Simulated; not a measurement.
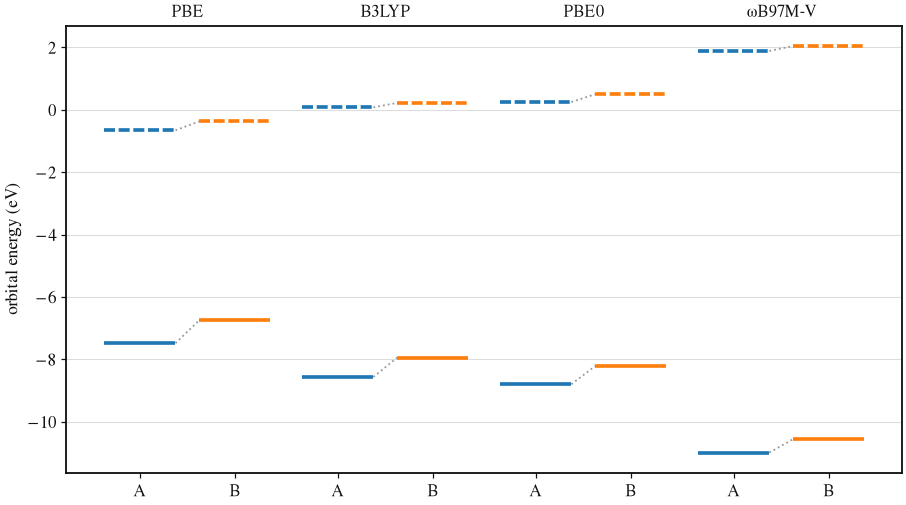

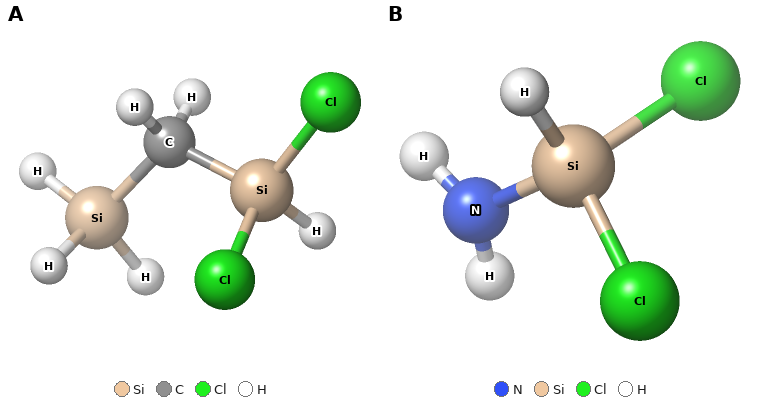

One change: A, CH₆Cl₂Si₂ (SMILES [SiH3]C[SiH](Cl)Cl), becomes B, SiNH₃Cl₂ (SMILES N[SiH](Cl)Cl). CH₅Si (bound through C) on Si is replaced by NH₂. HOMO (solid) and LUMO (dashed) computed in def2-TZVPP at PBE0-D4/def2-TZVP geometries, both minima by their frequencies, gas phase. Empty levels above zero depend strongly on the basis.

Q: What does the change do to HOMO and LUMO?

A: PBE: the HOMO rises by 0.73 eV, the LUMO rises by 0.29 eV, and the separation goes from 6.83 to 6.38 eV. B3LYP: the HOMO rises by 0.62 eV, the LUMO rises by 0.15 eV, and the separation goes from 8.64 to 8.17 eV. PBE0: the HOMO rises by 0.58 eV, the LUMO rises by 0.25 eV, and the separation goes from 9.05 to 8.72 eV. ωB97M-V: the HOMO rises by 0.43 eV, the LUMO rises by 0.16 eV, and the separation goes from 12.88 to 12.60 eV.

Q: Do the functionals agree on the effect?

A: They agree on the direction for both levels; the HOMO shift lies between 0.43 and 0.73 eV and the LUMO shift between 0.15 and 0.29 eV, while the separations themselves differ by up to 6.2 eV between functionals.

Note: one conformer of each flexible molecule.
